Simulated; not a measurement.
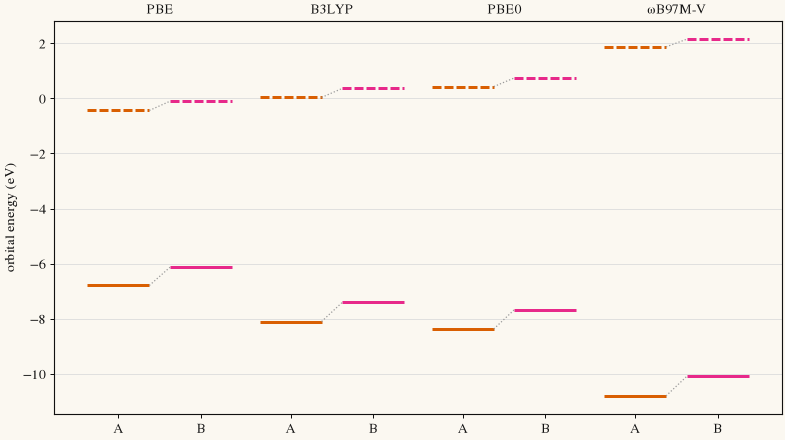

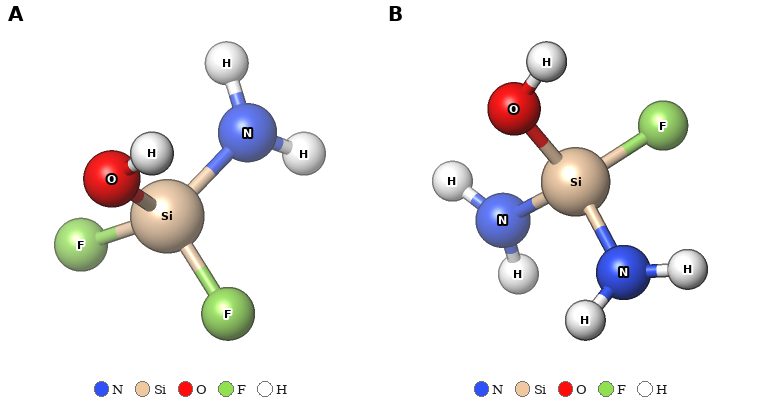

One change: A, SiNH₃OF₂ (SMILES N[Si](O)(F)F), becomes B, SiN₂H₅OF (SMILES N[Si](N)(O)F). F on Si is replaced by NH₂. HOMO (solid) and LUMO (dashed) computed in def2-TZVPP at PBE0-D4/def2-TZVP geometries, both minima by their frequencies, gas phase. Empty levels above zero depend strongly on the basis.

### What does the change do to HOMO and LUMO?

PBE: the HOMO rises by 0.66 eV, the LUMO rises by 0.34 eV, and the separation goes from 6.36 to 6.03 eV. B3LYP: the HOMO rises by 0.70 eV, the LUMO rises by 0.33 eV, and the separation goes from 8.14 to 7.77 eV. PBE0: the HOMO rises by 0.71 eV, the LUMO rises by 0.32 eV, and the separation goes from 8.80 to 8.41 eV. ωB97M-V: the HOMO rises by 0.71 eV, the LUMO rises by 0.28 eV, and the separation goes from 12.67 to 12.25 eV.

### Do the functionals agree on the effect?

They agree on the direction for both levels; the HOMO shift lies between 0.66 and 0.71 eV and the LUMO shift between 0.28 and 0.34 eV, while the separations themselves differ by up to 6.3 eV between functionals.
